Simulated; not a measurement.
## Molecular dynamics of GaH5S (part 1 of 5)

System: GaH5S.
Method: RKS PBE0/def2-SVP.

It belongs to a series of runs on one base structure; here: dynamics from the highest image of the converged band.

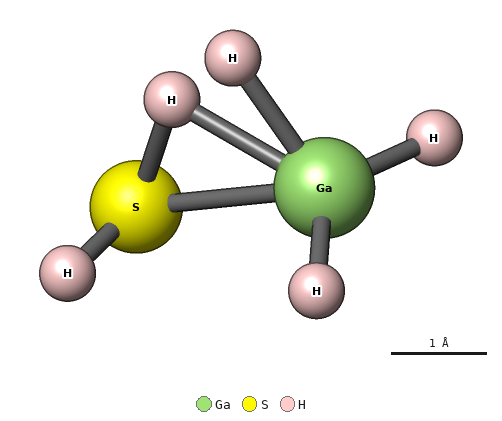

*The structure as given in the input (ball-and-stick view, seen at a tilt). Sticks mark near contacts.*

Bond lengths as drawn: Ga–H 1.55 to 1.88 Å, Ga–S 2.47 Å and H–S 1.35 to 1.65 Å.

**The input**
```yaml
crystal:
  periodic: [false, false, false]
  atoms:
    - { symbol: Ga, position_ang: [-0.413066, -0.758487, 0.311297] }
    - { symbol: S, position_ang: [-0.232249, 1.378019, -0.922338] }
    - { symbol: H, position_ang: [-1.13747, -1.754537, -0.637687] }
    - { symbol: H, position_ang: [-0.527877, -0.460558, 1.83439] }
    - { symbol: H, position_ang: [0.905454, 0.229894, -0.600733] }
    - { symbol: H, position_ang: [1.258612, -0.722006, -0.148465] }
    - { symbol: H, position_ang: [0.146699, 2.087574, 0.163536] }
basis:
  gaussian: { orbitals: def2-SVP }
hamiltonian:
  xc: pbe0
md:
  timestep: 0.5
  n_steps: 200
  ensemble: nve
  temperature: 100.0
  initial_velocities: maxwell_boltzmann
  seed: 11820
```

Launched with:
```bash
dft run input.yaml --threads 2 --pin off --max-ram 3072MiB --backend cpu --events-out ev --progress --plain --runs-dir out
```

**Output**
```
Engine: dft, x86_64-unknown-linux-gnu
Functional definition: PBE0
  parameter a = 0.25
  parameter kappa = 0.804
  parameter beta = 0.06672455060314922
  exchange = (1 - a)*pbe_x(kappa = kappa, mu = beta*pi^2/3) + a*exact_x
  correlation = pbe_c(beta = beta)
788 factors; integrals over basis functions are off by at most 2.8e-4 eV
mean field evaluation 1: about -63272.0951 eV, gradient 2.0e1 eV
mean field evaluation 2: about -63272.1184 eV, gradient 2.3e1 eV
mean field evaluation 4: about -63272.7013 eV, gradient 4.4e-1 eV
mean field evaluation 8: about -63272.6996 eV, gradient 9.0e-3 eV
mean field -63272.69961321 eV, -2325.2288230094 hartree, gradient 4.2e-5 eV, S^2 0.000000; 0 other end points of the search recorded, 0 dependent functions left out
the calculation of the forces begins
reference -63272.69964009 eV, -2325.2288239972 hartree; 26, 26 occupied and 49, 49 virtual orbitals, 788 factors
md step     0: t =     0.00 fs  T =   100.0 K  F+E_penalty+E_count = -63272.69961321 eV  E_kin = 0.064630 eV  conserved = -63272.63498321 eV  (22 SCF iters)
these checks for a lower state are left out or cut short: starts, cluster_reference, orbital_swaps, neighbouring_geometries, increment
788 factors; integrals over basis functions are off by at most 2.8e-4 eV
mean field evaluation 16: about -63272.6989 eV, gradient 2.8e-2 eV
mean field -63272.69891911 eV, -2325.2287975017 hartree, gradient 5.1e-5 eV, S^2 0.000000; 0 other end points of the search recorded, 0 dependent functions left out
the calculation of the forces begins
reference -63272.69894601 eV, -2325.2287984902 hartree; 26, 26 occupied and 49, 49 virtual orbitals, 788 factors
md step     1: t =     0.50 fs  T =    98.9 K  F+E_penalty+E_count = -63272.69891911 eV  E_kin = 0.063945 eV  conserved = -63272.63497434 eV  (24 SCF iters)
[... from here on the SCF iterations and repeated set-up lines of each step are left out, up to the last step ...]
md step     2: t =     1.00 fs  T =    95.3 K  F+E_penalty+E_count = -63272.69651695 eV  E_kin = 0.061568 eV  conserved = -63272.63494870 eV  (24 SCF iters)
md step     3: t =     1.50 fs  T =    89.6 K  F+E_penalty+E_count = -63272.69281220 eV  E_kin = 0.057901 eV  conserved = -63272.63491100 eV  (24 SCF iters)
md step     4: t =     2.00 fs  T =    82.8 K  F+E_penalty+E_count = -63272.68840110 eV  E_kin = 0.053532 eV  conserved = -63272.63486866 eV  (24 SCF iters)
md step     5: t =     2.50 fs  T =    76.0 K  F+E_penalty+E_count = -63272.68395394 eV  E_kin = 0.049124 eV  conserved = -63272.63482962 eV  (22 SCF iters)
md step     6: t =     3.00 fs  T =    70.1 K  F+E_penalty+E_count = -63272.68008670 eV  E_kin = 0.045286 eV  conserved = -63272.63480116 eV  (22 SCF iters)
md step     7: t =     3.50 fs  T =    65.7 K  F+E_penalty+E_count = -63272.67724990 eV  E_kin = 0.042462 eV  conserved = -63272.63478744 eV  (22 SCF iters)
md step     8: t =     4.00 fs  T =    63.2 K  F+E_penalty+E_count = -63272.67566401 eV  E_kin = 0.040875 eV  conserved = -63272.63478880 eV  (22 SCF iters)
md step     9: t =     4.50 fs  T =    62.7 K  F+E_penalty+E_count = -63272.67531335 eV  E_kin = 0.040511 eV  conserved = -63272.63480218 eV  (22 SCF iters)
md step    10: t =     5.00 fs  T =    63.7 K  F+E_penalty+E_count = -63272.67599284 eV  E_kin = 0.041171 eV  conserved = -63272.63482212 eV  (22 SCF iters)
md step    11: t =     5.50 fs  T =    65.8 K  F+E_penalty+E_count = -63272.67738963 eV  E_kin = 0.042547 eV  conserved = -63272.63484309 eV  (22 SCF iters)
md step    12: t =     6.00 fs  T =    68.6 K  F+E_penalty+E_count = -63272.67917214 eV  E_kin = 0.044312 eV  conserved = -63272.63486053 eV  (22 SCF iters)
md step    13: t =     6.50 fs  T =    71.5 K  F+E_penalty+E_count = -63272.68106577 eV  E_kin = 0.046195 eV  conserved = -63272.63487105 eV  (24 SCF iters)
md step    14: t =     7.00 fs  T =    74.3 K  F+E_penalty+E_count = -63272.68290350 eV  E_kin = 0.048030 eV  conserved = -63272.63487359 eV  (24 SCF iters)
md step    15: t =     7.50 fs  T =    77.0 K  F+E_penalty+E_count = -63272.68464560 eV  E_kin = 0.049777 eV  conserved = -63272.63486826 eV  (24 SCF iters)
md step    16: t =     8.00 fs  T =    79.7 K  F+E_penalty+E_count = -63272.68637584 eV  E_kin = 0.051519 eV  conserved = -63272.63485661 eV  (24 SCF iters)
md step    17: t =     8.50 fs  T =    82.7 K  F+E_penalty+E_count = -63272.68827987 eV  E_kin = 0.053439 eV  conserved = -63272.63484066 eV  (24 SCF iters)
md step    18: t =     9.00 fs  T =    86.3 K  F+E_penalty+E_count = -63272.69061550 eV  E_kin = 0.055794 eV  conserved = -63272.63482189 eV  (24 SCF iters)
md step    19: t =     9.50 fs  T =    91.1 K  F+E_penalty+E_count = -63272.69368366 eV  E_kin = 0.058882 eV  conserved = -63272.63480197 eV  (23 SCF iters)
md step    20: t =    10.00 fs  T =    97.5 K  F+E_penalty+E_count = -63272.69780225 eV  E_kin = 0.063020 eV  conserved = -63272.63478222 eV  (24 SCF iters)
md step    21: t =    10.50 fs  T =   106.0 K  F+E_penalty+E_count = -63272.70328694 eV  E_kin = 0.068523 eV  conserved = -63272.63476359 eV  (24 SCF iters)
md step    22: t =    11.00 fs  T =   117.1 K  F+E_penalty+E_count = -63272.71043871 eV  E_kin = 0.075692 eV  conserved = -63272.63474643 eV  (23 SCF iters)
md step    23: t =    11.50 fs  T =   131.2 K  F+E_penalty+E_count = -63272.71953720 eV  E_kin = 0.084806 eV  conserved = -63272.63473155 eV  (23 SCF iters)
md step    24: t =    12.00 fs  T =   148.7 K  F+E_penalty+E_count = -63272.73083201 eV  E_kin = 0.096112 eV  conserved = -63272.63472030 eV  (23 SCF iters)
md step    25: t =    12.50 fs  T =   169.9 K  F+E_penalty+E_count = -63272.74452570 eV  E_kin = 0.109810 eV  conserved = -63272.63471562 eV  (23 SCF iters)
md step    26: t =    13.00 fs  T =   195.0 K  F+E_penalty+E_count = -63272.76073641 eV  E_kin = 0.126015 eV  conserved = -63272.63472112 eV  (22 SCF iters)
md step    27: t =    13.50 fs  T =   223.9 K  F+E_penalty+E_count = -63272.77944067 eV  E_kin = 0.144697 eV  conserved = -63272.63474339 eV  (23 SCF iters)
md step    28: t =    14.00 fs  T =   256.2 K  F+E_penalty+E_count = -63272.80039437 eV  E_kin = 0.165608 eV  conserved = -63272.63478673 eV  (22 SCF iters)
md step    29: t =    14.50 fs  T =   291.2 K  F+E_penalty+E_count = -63272.82307494 eV  E_kin = 0.188224 eV  conserved = -63272.63485144 eV  (24 SCF iters)
md step    30: t =    15.00 fs  T =   327.7 K  F+E_penalty+E_count = -63272.84669523 eV  E_kin = 0.211767 eV  conserved = -63272.63492779 eV  (24 SCF iters)
md step    31: t =    15.50 fs  T =   364.2 K  F+E_penalty+E_count = -63272.87036665 eV  E_kin = 0.235374 eV  conserved = -63272.63499248 eV  (22 SCF iters)
md step    32: t =    16.00 fs  T =   399.9 K  F+E_penalty+E_count = -63272.89344933 eV  E_kin = 0.258437 eV  conserved = -63272.63501270 eV  (22 SCF iters)
md step    33: t =    16.50 fs  T =   434.9 K  F+E_penalty+E_count = -63272.91600960 eV  E_kin = 0.281045 eV  conserved = -63272.63496505 eV  (22 SCF iters)
md step    34: t =    17.00 fs  T =   470.8 K  F+E_penalty+E_count = -63272.93911244 eV  E_kin = 0.304252 eV  conserved = -63272.63486052 eV  (22 SCF iters)
md step    35: t =    17.50 fs  T =   510.3 K  F+E_penalty+E_count = -63272.96458331 eV  E_kin = 0.329826 eV  conserved = -63272.63475719 eV  (24 SCF iters)
md step    36: t =    18.00 fs  T =   556.0 K  F+E_penalty+E_count = -63272.99409329 eV  E_kin = 0.359360 eV  conserved = -63272.63473372 eV  (23 SCF iters)
md step    37: t =    18.50 fs  T =   608.3 K  F+E_penalty+E_count = -63273.02800037 eV  E_kin = 0.393172 eV  conserved = -63272.63482802 eV  (24 SCF iters)
md step    38: t =    19.00 fs  T =   665.1 K  F+E_penalty+E_count = -63273.06482316 eV  E_kin = 0.429824 eV  conserved = -63272.63499932 eV  (24 SCF iters)
md step    39: t =    19.50 fs  T =   722.2 K  F+E_penalty+E_count = -63273.10188100 eV  E_kin = 0.466727 eV  conserved = -63272.63515426 eV  (24 SCF iters)
md step    40: t =    20.00 fs  T =   775.9 K  F+E_penalty+E_count = -63273.13670652 eV  E_kin = 0.501492 eV  conserved = -63272.63521474 eV  (23 SCF iters)
md step    41: t =    20.50 fs  T =   824.8 K  F+E_penalty+E_count = -63273.16825437 eV  E_kin = 0.533092 eV  conserved = -63272.63516187 eV  (23 SCF iters)
md step    42: t =    21.00 fs  T =   869.9 K  F+E_penalty+E_count = -63273.19723124 eV  E_kin = 0.562198 eV  conserved = -63272.63503299 eV  (23 SCF iters)
md step    43: t =    21.50 fs  T =   913.9 K  F+E_penalty+E_count = -63273.22555310 eV  E_kin = 0.590660 eV  conserved = -63272.63489263 eV  (23 SCF iters)
md step    44: t =    22.00 fs  T =   960.2 K  F+E_penalty+E_count = -63273.25535025 eV  E_kin = 0.620545 eV  conserved = -63272.63480508 eV  (23 SCF iters)
md step    45: t =    22.50 fs  T =  1010.6 K  F+E_penalty+E_count = -63273.28795302 eV  E_kin = 0.653135 eV  conserved = -63272.63481772 eV  (23 SCF iters)
md step    46: t =    23.00 fs  T =  1064.8 K  F+E_penalty+E_count = -63273.32314357 eV  E_kin = 0.688193 eV  conserved = -63272.63495008 eV  (23 SCF iters)
md step    47: t =    23.50 fs  T =  1119.7 K  F+E_penalty+E_count = -63273.35887140 eV  E_kin = 0.723690 eV  conserved = -63272.63518134 eV  (23 SCF iters)
md step    48: t =    24.00 fs  T =  1170.1 K  F+E_penalty+E_count = -63273.39163923 eV  E_kin = 0.756204 eV  conserved = -63272.63543498 eV  (23 SCF iters)
md step    49: t =    24.50 fs  T =  1210.2 K  F+E_penalty+E_count = -63273.41774509 eV  E_kin = 0.782161 eV  conserved = -63272.63558449 eV  (23 SCF iters)
md step    50: t =    25.00 fs  T =  1237.4 K  F+E_penalty+E_count = -63273.43523357 eV  E_kin = 0.799727 eV  conserved = -63272.63550640 eV  (22 SCF iters)
md step    51: t =    25.50 fs  T =  1254.0 K  F+E_penalty+E_count = -63273.44565444 eV  E_kin = 0.810461 eV  conserved = -63272.63519352 eV  (23 SCF iters)
md step    52: t =    26.00 fs  T =  1267.4 K  F+E_penalty+E_count = -63273.45398069 eV  E_kin = 0.819148 eV  conserved = -63272.63483298 eV  (23 SCF iters)
md step    53: t =    26.50 fs  T =  1285.8 K  F+E_penalty+E_count = -63273.46570950 eV  E_kin = 0.831012 eV  conserved = -63272.63469700 eV  (23 SCF iters)
md step    54: t =    27.00 fs  T =  1312.0 K  F+E_penalty+E_count = -63273.48285469 eV  E_kin = 0.847966 eV  conserved = -63272.63488830 eV  (23 SCF iters)
md step    55: t =    27.50 fs  T =  1341.9 K  F+E_penalty+E_count = -63273.50249295 eV  E_kin = 0.867266 eV  conserved = -63272.63522724 eV  (23 SCF iters)
md step    56: t =    28.00 fs  T =  1367.7 K  F+E_penalty+E_count = -63273.51938475 eV  E_kin = 0.883942 eV  conserved = -63272.63544323 eV  (24 SCF iters)
md step    57: t =    28.50 fs  T =  1384.2 K  F+E_penalty+E_count = -63273.53002030 eV  E_kin = 0.894611 eV  conserved = -63272.63540974 eV  (24 SCF iters)
md step    58: t =    29.00 fs  T =  1391.7 K  F+E_penalty+E_count = -63273.53465204 eV  E_kin = 0.899463 eV  conserved = -63272.63518858 eV  (23 SCF iters)
md step    59: t =    29.50 fs  T =  1395.0 K  F+E_penalty+E_count = -63273.53650688 eV  E_kin = 0.901582 eV  conserved = -63272.63492521 eV  (23 SCF iters)
md step    60: t =    30.00 fs  T =  1400.0 K  F+E_penalty+E_count = -63273.53958230 eV  E_kin = 0.904831 eV  conserved = -63272.63475151 eV  (24 SCF iters)
md step    61: t =    30.50 fs  T =  1410.8 K  F+E_penalty+E_count = -63273.54654858 eV  E_kin = 0.911806 eV  conserved = -63272.63474286 eV  (22 SCF iters)
md step    62: t =    31.00 fs  T =  1427.5 K  F+E_penalty+E_count = -63273.55751405 eV  E_kin = 0.922605 eV  conserved = -63272.63490910 eV  (23 SCF iters)
md step    63: t =    31.50 fs  T =  1446.2 K  F+E_penalty+E_count = -63273.56987237 eV  E_kin = 0.934682 eV  conserved = -63272.63518990 eV  (23 SCF iters)
md step    64: t =    32.00 fs  T =  1460.4 K  F+E_penalty+E_count = -63273.57931651 eV  E_kin = 0.943865 eV  conserved = -63272.63545164 eV  (23 SCF iters)
md step    65: t =    32.50 fs  T =  1464.4 K  F+E_penalty+E_count = -63273.58198165 eV  E_kin = 0.946460 eV  conserved = -63272.63552165 eV  (23 SCF iters)
md step    66: t =    33.00 fs  T =  1457.2 K  F+E_penalty+E_count = -63273.57707497 eV  E_kin = 0.941780 eV  conserved = -63272.63529449 eV  (23 SCF iters)
md step    67: t =    33.50 fs  T =  1444.3 K  F+E_penalty+E_count = -63273.56830127 eV  E_kin = 0.933425 eV  conserved = -63272.63487613 eV  (24 SCF iters)
md step    68: t =    34.00 fs  T =  1435.1 K  F+E_penalty+E_count = -63273.56208484 eV  E_kin = 0.927505 eV  conserved = -63272.63458030 eV  (23 SCF iters)
md step    69: t =    34.50 fs  T =  1436.2 K  F+E_penalty+E_count = -63273.56287488 eV  E_kin = 0.928214 eV  conserved = -63272.63466042 eV  (22 SCF iters)
md step    70: t =    35.00 fs  T =  1445.8 K  F+E_penalty+E_count = -63273.56947707 eV  E_kin = 0.934442 eV  conserved = -63272.63503467 eV  (23 SCF iters)
md step    71: t =    35.50 fs  T =  1455.8 K  F+E_penalty+E_count = -63273.57624046 eV  E_kin = 0.940864 eV  conserved = -63272.63537673 eV  (23 SCF iters)
md step    72: t =    36.00 fs  T =  1458.1 K  F+E_penalty+E_count = -63273.57783986 eV  E_kin = 0.942394 eV  conserved = -63272.63544562 eV  (23 SCF iters)
md step    73: t =    36.50 fs  T =  1450.9 K  F+E_penalty+E_count = -63273.57299177 eV  E_kin = 0.937749 eV  conserved = -63272.63524296 eV  (23 SCF iters)
md step    74: t =    37.00 fs  T =  1438.5 K  F+E_penalty+E_count = -63273.56461922 eV  E_kin = 0.929692 eV  conserved = -63272.63492743 eV  (24 SCF iters)
md step    75: t =    37.50 fs  T =  1427.9 K  F+E_penalty+E_count = -63273.55752490 eV  E_kin = 0.922853 eV  conserved = -63272.63467169 eV  (24 SCF iters)
md step    76: t =    38.00 fs  T =  1425.2 K  F+E_penalty+E_count = -63273.55568394 eV  E_kin = 0.921096 eV  conserved = -63272.63458761 eV  (24 SCF iters)
md step    77: t =    38.50 fs  T =  1432.3 K  F+E_penalty+E_count = -63273.56041781 eV  E_kin = 0.925709 eV  conserved = -63272.63470873 eV  (23 SCF iters)
md step    78: t =    39.00 fs  T =  1446.5 K  F+E_penalty+E_count = -63273.56983110 eV  E_kin = 0.934841 eV  conserved = -63272.63498989 eV  (23 SCF iters)
md step    79: t =    39.50 fs  T =  1461.0 K  F+E_penalty+E_count = -63273.57957036 eV  E_kin = 0.944265 eV  conserved = -63272.63530541 eV  (23 SCF iters)
md step    80: t =    40.00 fs  T =  1469.0 K  F+E_penalty+E_count = -63273.58486961 eV  E_kin = 0.949397 eV  conserved = -63272.63547250 eV  (23 SCF iters)
md step    81: t =    40.50 fs  T =  1466.9 K  F+E_penalty+E_count = -63273.58337958 eV  E_kin = 0.948033 eV  conserved = -63272.63534659 eV  (24 SCF iters)
md step    82: t =    41.00 fs  T =  1457.9 K  F+E_penalty+E_count = -63273.57723150 eV  E_kin = 0.942256 eV  conserved = -63272.63497580 eV  (24 SCF iters)
md step    83: t =    41.50 fs  T =  1450.5 K  F+E_penalty+E_count = -63273.57212058 eV  E_kin = 0.937472 eV  conserved = -63272.63464869 eV  (24 SCF iters)
md step    84: t =    42.00 fs  T =  1451.8 K  F+E_penalty+E_count = -63273.57294323 eV  E_kin = 0.938277 eV  conserved = -63272.63466632 eV  (24 SCF iters)
md step    85: t =    42.50 fs  T =  1461.3 K  F+E_penalty+E_count = -63273.57942516 eV  E_kin = 0.944406 eV  conserved = -63272.63501898 eV  (24 SCF iters)
md step    86: t =    43.00 fs  T =  1471.3 K  F+E_penalty+E_count = -63273.58627400 eV  E_kin = 0.950880 eV  conserved = -63272.63539405 eV  (24 SCF iters)
md step    87: t =    43.50 fs  T =  1473.3 K  F+E_penalty+E_count = -63273.58772933 eV  E_kin = 0.952223 eV  conserved = -63272.63550673 eV  (24 SCF iters)
md step    88: t =    44.00 fs  T =  1464.6 K  F+E_penalty+E_count = -63273.58187432 eV  E_kin = 0.946555 eV  conserved = -63272.63531966 eV  (24 SCF iters)
md step    89: t =    44.50 fs  T =  1448.9 K  F+E_penalty+E_count = -63273.57139320 eV  E_kin = 0.936408 eV  conserved = -63272.63498568 eV  (24 SCF iters)
md step    90: t =    45.00 fs  T =  1433.8 K  F+E_penalty+E_count = -63273.56136843 eV  E_kin = 0.926676 eV  conserved = -63272.63469291 eV  (24 SCF iters)
md step    91: t =    45.50 fs  T =  1426.2 K  F+E_penalty+E_count = -63273.55635421 eV  E_kin = 0.921783 eV  conserved = -63272.63457157 eV  (24 SCF iters)
md step    92: t =    46.00 fs  T =  1429.0 K  F+E_penalty+E_count = -63273.55825996 eV  E_kin = 0.923591 eV  conserved = -63272.63466915 eV  (24 SCF iters)
md step    93: t =    46.50 fs  T =  1439.9 K  F+E_penalty+E_count = -63273.56555783 eV  E_kin = 0.930608 eV  conserved = -63272.63495008 eV  (24 SCF iters)
md step    94: t =    47.00 fs  T =  1452.2 K  F+E_penalty+E_count = -63273.57388176 eV  E_kin = 0.938587 eV  conserved = -63272.63529432 eV  (23 SCF iters)
md step    95: t =    47.50 fs  T =  1458.2 K  F+E_penalty+E_count = -63273.57798267 eV  E_kin = 0.942466 eV  conserved = -63272.63551704 eV  (23 SCF iters)
md step    96: t =    48.00 fs  T =  1453.1 K  F+E_penalty+E_count = -63273.57461585 eV  E_kin = 0.939163 eV  conserved = -63272.63545270 eV  (23 SCF iters)
md step    97: t =    48.50 fs  T =  1438.7 K  F+E_penalty+E_count = -63273.56495832 eV  E_kin = 0.929850 eV  conserved = -63272.63510874 eV  (23 SCF iters)
md step    98: t =    49.00 fs  T =  1422.8 K  F+E_penalty+E_count = -63273.55430949 eV  E_kin = 0.919565 eV  conserved = -63272.63474498 eV  (23 SCF iters)
md step    99: t =    49.50 fs  T =  1413.3 K  F+E_penalty+E_count = -63273.54812378 eV  E_kin = 0.913435 eV  conserved = -63272.63468904 eV  (23 SCF iters)
md step   100: t =    50.00 fs  T =  1411.5 K  F+E_penalty+E_count = -63273.54723781 eV  E_kin = 0.912244 eV  conserved = -63272.63499420 eV  (23 SCF iters)
md step   101: t =    50.50 fs  T =  1410.7 K  F+E_penalty+E_count = -63273.54710240 eV  E_kin = 0.911724 eV  conserved = -63272.63537827 eV  (23 SCF iters)
md step   102: t =    51.00 fs  T =  1402.3 K  F+E_penalty+E_count = -63273.54186115 eV  E_kin = 0.906329 eV  conserved = -63272.63553247 eV  (23 SCF iters)
md step   103: t =    51.50 fs  T =  1382.7 K  F+E_penalty+E_count = -63273.52898838 eV  E_kin = 0.893609 eV  conserved = -63272.63537978 eV  (23 SCF iters)
md step   104: t =    52.00 fs  T =  1354.8 K  F+E_penalty+E_count = -63273.51063013 eV  E_kin = 0.875576 eV  conserved = -63272.63505452 eV  (23 SCF iters)
md step   105: t =    52.50 fs  T =  1326.0 K  F+E_penalty+E_count = -63273.49171006 eV  E_kin = 0.856963 eV  conserved = -63272.63474670 eV  (24 SCF iters)
md step   106: t =    53.00 fs  T =  1303.4 K  F+E_penalty+E_count = -63273.47700130 eV  E_kin = 0.842406 eV  conserved = -63272.63459558 eV  (24 SCF iters)
md step   107: t =    53.50 fs  T =  1290.8 K  F+E_penalty+E_count = -63273.46887683 eV  E_kin = 0.834219 eV  conserved = -63272.63465767 eV  (24 SCF iters)
md step   108: t =    54.00 fs  T =  1286.5 K  F+E_penalty+E_count = -63273.46636618 eV  E_kin = 0.831460 eV  conserved = -63272.63490615 eV  (24 SCF iters)
md step   109: t =    54.50 fs  T =  1284.8 K  F+E_penalty+E_count = -63273.46559888 eV  E_kin = 0.830367 eV  conserved = -63272.63523216 eV  (23 SCF iters)
md step   110: t =    55.00 fs  T =  1278.2 K  F+E_penalty+E_count = -63273.46158919 eV  E_kin = 0.826131 eV  conserved = -63272.63545867 eV  (23 SCF iters)
md step   111: t =    55.50 fs  T =  1262.0 K  F+E_penalty+E_count = -63273.45102528 eV  E_kin = 0.815613 eV  conserved = -63272.63541188 eV  (23 SCF iters)
md step   112: t =    56.00 fs  T =  1237.5 K  F+E_penalty+E_count = -63273.43483994 eV  E_kin = 0.799772 eV  conserved = -63272.63506828 eV  (23 SCF iters)
```

Run time: the PBE0/def2-SVP dynamics run behind this (7 atoms in its input) took 7 min of wall time on 2 threads of AMD EPYC 7R43 (Zen 3), with a peak memory of 0.17 GiB. The host was shared, and the program was a development build.
